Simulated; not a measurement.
## What a change does: single-point calculation on SrCa₂S₃

System: SrCa₂S₃ (6 atoms in the cell).
Method of run 1: DFT, r2SCAN, plane waves, PAW, no spin polarisation.

The structure was built on a prototype by a generator; it need not be a known phase. The geometry comes from this level: r2SCAN. Text and figures count atoms from 1; the logs count them from 0 in places.

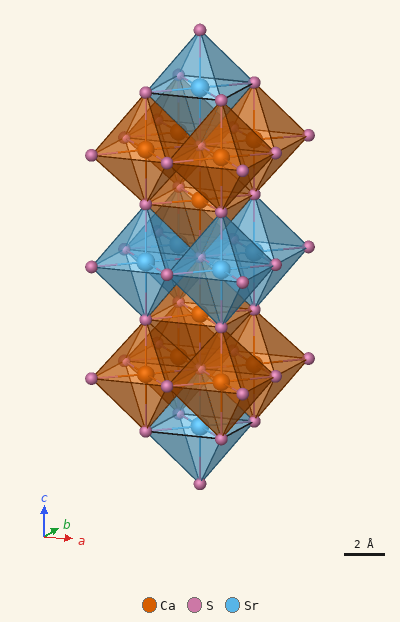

The structure as given in the input (polyhedral view of the cell 2 times as large as that of the calculation, set on its symmetry axes, seen slightly off an axis; polyhedra are completed across the faces of the cell). An atom can appear more than once, as a periodic image.

The input, run 1:
```yaml
crystal:
  lattice:
    - [-2.0614428358, 2.0614428358, 8.7135215969]
    - [2.0614428358, -2.0614428358, 8.7135215969]
    - [2.0614428358, 2.0614428358, -8.7135215969]
  atoms:
    - { symbol: Ca, position: [0.8318652809, 0.8318652809, 0.0] }
    - { symbol: S, position: [0.6702687175, 0.6702687175, 0.0] }
    - { symbol: Ca, position: [0.1681347191, 0.1681347191, 0.0] }
    - { symbol: S, position: [0.0, 0.0, 0.0] }
    - { symbol: Sr, position: [0.5, 0.5, 0.0] }
    - { symbol: S, position: [0.3297312825, 0.3297312825, 0.0] }
kpoints:
  mp_grid: { grid: [8, 8, 8] }
hamiltonian:
  xc: r2scan
scf:
  occupations: { method: fixed }
  n_extra_bands: 5
output:
  forces: true
  stress: true
  eigenvalues: true
```

Command:
```bash
dft run input.yaml --threads 2 --pin off --max-ram 3686MiB --backend cpu --events-out ev --progress --plain --runs-dir out
```

Hardware: 2 threads of Arm Neoverse V2, 24 GiB of memory available, shared host.

Output, shortened to warnings, some set-up lines, iterations and results (run 1):
```
Basis set: ecut = 500 eV, 3775 PW (Γ), FFT grids on a1+a3, a2+a3, a3, exchange–correlation on 128×128×288 points (64 copies of the dense FFT grid, shifted against one another)
Symmetry: 16 space group operations
k-points: 59 of 512
Initial density: superposition of atomic densities (neutral atoms: chi_scale 0, normalization atom), corrected by the library's trained network
[...]
SCF iter   1: F=—  HF=-9930.403706 eV  |F-HF|=—  |Δ(HF+E_count)|=         —  Δρ=4.74e-3  dr2=2.71e-2  dr2_τ=2.68e-2  ethr=1.77e-3  ⟨swp⟩=5.8  Hψ=7262  notcnv=0  defer=151
SCF iter   2: F=—  HF=-9930.544401 eV  |F-HF|=—  |Δ(HF+E_count)|=   1.41e-1  Δρ=2.57e-3  dr2=8.21e-3  dr2_τ=2.72e-4  ethr=5.64e-5  ⟨swp⟩=3.4  Hψ=3931  notcnv=0  defer=177
SCF iter   3: F=—  HF=-9930.543378 eV  |F-HF|=—  |Δ(HF+E_count)|=   1.02e-3  Δρ=3.89e-4  dr2=2.01e-4  dr2_τ=3.92e-5  ethr=1.71e-5  ⟨swp⟩=4.1  Hψ=3250  notcnv=0  defer=178
SCF iter   4: F=—  HF=-9930.543468 eV  |F-HF|=—  |Δ(HF+E_count)|=   8.99e-5  Δρ=9.21e-5  dr2=1.73e-5  dr2_τ=2.40e-6  ethr=4.18e-7  ⟨swp⟩=2.0  Hψ=2491  notcnv=0  defer=177
SCF iter   5: F=—  HF=-9930.543486 eV  |F-HF|=—  |Δ(HF+E_count)|=   1.90e-5  Δρ=2.14e-5  dr2=5.36e-7  dr2_τ=9.41e-8  ethr=3.61e-8  ⟨swp⟩=2.5  Hψ=2951  notcnv=0  defer=171
SCF iter   6: F=-9930.543487 eV  HF=-9930.543487 eV  |F-HF|=3.77e-9  |Δ(HF+E_count)|=   5.27e-7  Δρ=4.89e-6  dr2=3.46e-8  dr2_τ=4.65e-9  ethr=2.08e-10  ⟨swp⟩=19.1  Hψ=13992  …
SCF 1 converged in 6 iterations: F = -9930.543487 eV  dr2 = 3.46e-8
SCF converged after 6 iterations
Free energy (F): -9930.543487 eV
Harris-Foulkes:  -9930.543487 eV  (|F-HF|=3.77e-9)
Internal energy: -9930.543487 eV  (E = F + TS)
E sigma→0 (E₀):  -9930.543487 eV
Fermi energy:    5.583189 eV
--- Per-component energies (eV) ---
  E_band       = -401.589563
  E_kinetic    = 1125.568774
  E_local      = -2413.253606  (includes V_loc(G=0)·N_el)
  E_nonlocal   = 411.470753
  E_hartree    = 731.378804
  E_xc         = -717.060604
  E_vxc        = -854.945458  (∫ρ·V_xc dr)
  E_paw        = -6271.632364  (= ΣΔE_a)
  E_vpaw       = -179.181591  (= ΣTr[D̂ρ^β])
  E_aug_tail   = -0.000006  (compensation charges beyond the density's cutoff)
  E_vtau       = 45.992203  (kinetic-family band-sum trace: ∫τ·v_τ [+ j·A + Jᵃ·Aᵃ] dr)
  E_ewald      = -2796.098572
  E_core_change = -0.916667  (= ΣΔE_core)
  E_smearing   = -0.000000  (= −TS)
  E_closure    = 0.000000  (closes the sum)
  Σ components = -9930.543487   (vs F -9930.543487, Δ=0.00e0)
--- Forces (eV/Å), atoms counted from 1 ---
  atom   1  Ca    -0.00000000    -0.00000000    -0.00028059
  atom   2  S      0.00000000    -0.00000000    -0.00073369
  atom   3  Ca     0.00000000    -0.00000000     0.00028059
  atom   4  S      0.00000000    -0.00000000     0.00000000
  atom   5  Sr     0.00000000     0.00000000    -0.00000000
  atom   6  S     -0.00000000    -0.00000000     0.00073369
  max |Σ_I F_I| component: 4.07e-19 eV/Å
--- Stress (GPa, compression-positive) ---
       -0.002865      -0.000000       0.000000
       -0.000000      -0.002865      -0.000000
        0.000000      -0.000000      -0.008853
  P = ⅓ Tr σ = -0.0049 GPa (-0.049 kbar)
```

For run 2 the input was changed thus:
```diff
-    - [-2.0614428358, 2.0614428358, 8.7135215969]
-    - [2.0614428358, -2.0614428358, 8.7135215969]
-    - [2.0614428358, 2.0614428358, -8.7135215969]
+    - [-2.0193607659, 2.0193607659, 8.5356447143]
+    - [2.0193607659, -2.0193607659, 8.5356447143]
+    - [2.0193607659, 2.0193607659, -8.5356447143]
```

Predict how the results change.

With the same functional and potentials, run 2 lies 17.8 meV per atom higher. The gap on the mesh goes from 2.84 to 2.70 eV. The pressure goes from 0.00 to 4.07 GPa. The largest force goes from 0.001 to 0.059 eV/Å. The volume per atom goes from 24.69 to 23.20 Å³. The cell is scaled evenly with the atoms at fixed fractional positions, so −ΔP/Δ ln V estimates the bulk modulus midway between the two volumes: about 66 GPa. The number of SCF iterations is the same. The plane waves at Γ go from 3775 to 3583.

Output, shortened to warnings, some set-up lines, iterations and results (run 2):
```
Basis set: ecut = 500 eV, 3583 PW (Γ), FFT grids on a1+a3, a2+a3, a3, exchange–correlation on 120×120×288 points (64 copies of the dense FFT grid, shifted against one another)
Symmetry: 16 space group operations
k-points: 59 of 512
Initial density: superposition of atomic densities (neutral atoms: chi_scale 0, normalization atom), corrected by the library's trained network
[...]
SCF iter   1: F=—  HF=-9930.273667 eV  |F-HF|=—  |Δ(HF+E_count)|=         —  Δρ=4.82e-3  dr2=2.56e-2  dr2_τ=3.37e-2  ethr=1.77e-3  ⟨swp⟩=5.7  Hψ=7258  notcnv=0  defer=149
SCF iter   2: F=—  HF=-9930.437439 eV  |F-HF|=—  |Δ(HF+E_count)|=   1.64e-1  Δρ=2.68e-3  dr2=8.13e-3  dr2_τ=2.61e-4  ethr=5.34e-5  ⟨swp⟩=3.3  Hψ=3875  notcnv=0  defer=176
SCF iter   3: F=—  HF=-9930.436611 eV  |F-HF|=—  |Δ(HF+E_count)|=   8.28e-4  Δρ=3.97e-4  dr2=2.00e-4  dr2_τ=4.25e-5  ethr=1.69e-5  ⟨swp⟩=3.9  Hψ=3215  notcnv=0  defer=177
SCF iter   4: F=—  HF=-9930.436692 eV  |F-HF|=—  |Δ(HF+E_count)|=   8.14e-5  Δρ=9.74e-5  dr2=1.48e-5  dr2_τ=2.40e-6  ethr=4.16e-7  ⟨swp⟩=2.0  Hψ=2487  notcnv=0  defer=177
SCF iter   5: F=—  HF=-9930.436693 eV  |F-HF|=—  |Δ(HF+E_count)|=   4.52e-7  Δρ=2.02e-5  dr2=4.43e-7  dr2_τ=7.90e-8  ethr=3.09e-8  ⟨swp⟩=3.0  Hψ=3272  notcnv=0  defer=170
SCF iter   6: F=-9930.436693 eV  HF=-9930.436693 eV  |F-HF|=3.79e-9  |Δ(HF+E_count)|=   3.90e-7  Δρ=4.45e-6  dr2=2.56e-8  dr2_τ=3.77e-9  ethr=2.08e-10  ⟨swp⟩=18.6  Hψ=13460  …
SCF 1 converged in 6 iterations: F = -9930.436693 eV  dr2 = 2.56e-8
SCF converged after 6 iterations
Free energy (F): -9930.436693 eV
Harris-Foulkes:  -9930.436693 eV  (|F-HF|=3.79e-9)
Internal energy: -9930.436693 eV  (E = F + TS)
E sigma→0 (E₀):  -9930.436693 eV
Fermi energy:    6.230996 eV
--- Per-component energies (eV) ---
  E_band       = -368.456606
  E_kinetic    = 1131.758047
  E_local      = -2334.806589  (includes V_loc(G=0)·N_el)
  E_nonlocal   = 412.218194
  E_hartree    = 706.926035
  E_xc         = -719.324314
  E_vxc        = -857.873487  (∫ρ·V_xc dr)
  E_paw        = -6271.924077  (= ΣΔE_a)
  E_vpaw       = -179.450347  (= ΣTr[D̂ρ^β])
  E_aug_tail   = -0.000006  (compensation charges beyond the density's cutoff)
  E_vtau       = 45.843989  (kinetic-family band-sum trace: ∫τ·v_τ [+ j·A + Jᵃ·Aᵃ] dr)
  E_ewald      = -2854.367316
  E_core_change = -0.916667  (= ΣΔE_core)
  E_smearing   = -0.000000  (= −TS)
  E_closure    = 0.000000  (closes the sum)
  Σ components = -9930.436693   (vs F -9930.436693, Δ=0.00e0)
--- Forces (eV/Å), atoms counted from 1 ---
  atom   1  Ca    -0.00000000     0.00000000     0.05945341
  atom   2  S      0.00000000    -0.00000000    -0.00665432
  atom   3  Ca     0.00000000     0.00000000    -0.05945341
  atom   4  S      0.00000000     0.00000000     0.00000000
  atom   5  Sr    -0.00000000    -0.00000000    -0.00000000
  atom   6  S      0.00000000     0.00000000     0.00665432
  max |Σ_I F_I| component: 8.67e-19 eV/Å
--- Stress (GPa, compression-positive) ---
        4.048538       0.000000      -0.000000
        0.000000       4.048538       0.000000
       -0.000000       0.000000       4.105996
  P = ⅓ Tr σ = 4.0677 GPa (40.677 kbar)
```

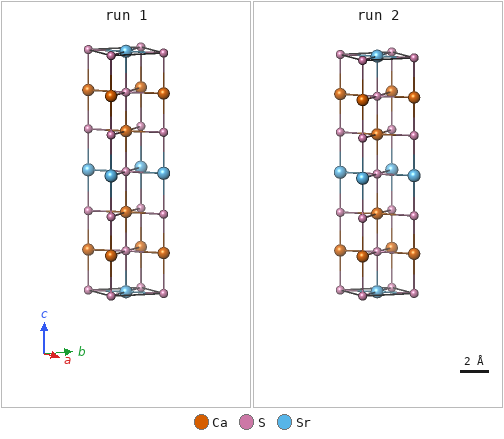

The two input geometries at one scale (ball-and-stick view of the cell 2 times as large as that of the calculation, set on its symmetry axes, seen slightly off an axis). No atom moves by more than 0.005 Å relative to the cell. Cell: a = b 4.123 → 4.039 Å (−2.0 %), c 17.427 → 17.071 Å (−2.0 %). Volume −6.0 %. Among the contacts that change: S–Sr 2.967 → 2.907 Å, Ca–S 2.930 → 2.870 Å, S–Sr 2.915 → 2.856 Å, Ca–S 2.816 → 2.759 Å.

The two runs side by side:

```csv
quantity,run 1,run 2
outcome,converged,converged
free energy per atom (eV),−1655.0906,−1655.0728
gap on the mesh (eV),2.84,2.70
pressure (GPa),0.00,4.07
volume per atom (Å³),24.69,23.20
largest force (eV/Å),0.001,0.059
SCF iterations,6,6
irreducible k-points,59,59
plane waves at Γ,3775,3583
wall time (shared host),14 s,15 s
```
